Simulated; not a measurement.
# ZnBr2 (model cell, started as rutile), mode at q = (0, 0, -0.5) of 51.0i cm⁻¹, pattern of space group no. 92: energy from the parent against largest atomic shift, fitted and tested on a withheld row

System: ZnBr2 (model cell, started as rutile), mode at q = (0, 0, -0.5) of 51.0i cm⁻¹, pattern of space group no. 92, 4 Zn and 8 Br in the cell. Cell as run: a = 6.378, b = 6.378, c = 7.419 Å, angles 90.0, 90.0, 90.0°, 12 atoms. From the study “ZnBr2 (model cell, started as rutile): following an unstable mode”.

Method: DFT PBEsol, scalar-relativistic, plane waves, PAW. Settings shared by all rows: cutoff 420 eV. Each path keeps the symmetry of its pattern, so a lower phase may lie along a pattern not tried. The volume moved by more than a tenth on the k mesh of the start, so the energy gain is rough. The starting cell was built on a prototype and not taken from a measurement, so the phase need not exist.

The table, with one value held back:

| largest atomic shift (Å) | energy from the parent (meV/atom) |
| --- | --- |
| 0 | 0.000 |
| 0.04 | -0.184 |
| 0.08 | ? |
| 0.14 | -1.703 |
| 0.22 | -1.949 |
| 0.32 | 5.319 |

**Question.** Fit the rows given and predict the energy from the parent at largest atomic shift = 0.08 Å.

**Law.** Measured from the parent, where it is zero, the energy is expanded in even powers of the amplitude, as for a mode whose two signs are alike. In symbols, E = c2 u² + c4 u⁴ + c6 u⁶, with energy from the parent in meV/atom.

**Fit.** Least squares on 4 rows gives c2 = -117.593, c4 = 1545.6 and c6 = 1074.51.

| largest atomic shift (Å) | computed | fit | computed − fit |
| --- | --- | --- | --- |
| 0.04 | -0.184 | -0.1842 | 0.0002 |
| 0.14 | -1.703 | -1.7030 | 0.0000 |
| 0.22 | -1.949 | -1.9490 | 0.0000 |
| 0.32 | 5.319 | 5.3190 | 0.0000 |

The quadratic term is negative, so the parent is unstable along this mode; the fit's minimum lies at u = 0.191 Å, 2.18 meV/atom down.

**Prediction.** At largest atomic shift = 0.08 Å the law predicts -0.6890 meV/atom. The computed value is -0.689 meV/atom, within one unit of its last digit of the prediction. The row lies between fitted rows, so this is an interpolation.

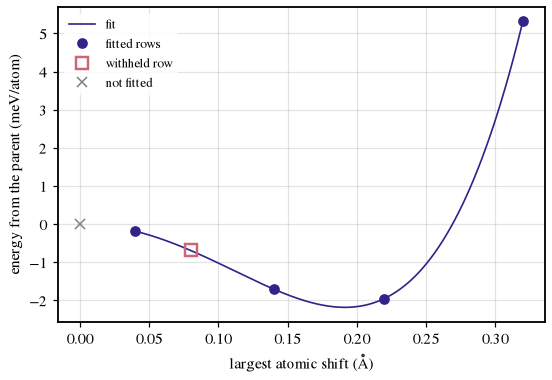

The rows, the fitted law and the withheld row.

Wall times in the study that this comes from, which may hold more runs than are used here (PBEsol, ZnBr2, cutoff 420 eV), all on 8 threads of Intel Xeon 6975P-C (Granite Rapids), shared host:

| run | atoms | k-mesh | q-mesh | runs | wall time |
| --- | --- | --- | --- | --- | --- |
| SCF | 6 | 4×4×4 | – | 1 | 1.8 s |
| cell relaxation | 6 | 4×4×6 | – | 2 | 4.1 to 8.4 s each |
| DFPT phonons and Raman tensors | 6 | 4×4×6 | 1×1×2 | 1 | 3.2 min |
| SCF | 12 | 4×4×4 | – | 20 | 3.5 to 4.8 s each |
| cell relaxation | 12 | 4×4×4 | – | 2 | 48 to 68 s each |

[Hosts, paths, dates, database ids (printed as entryN), source tags and the programs' standing remarks are cut or masked in the printed files.]
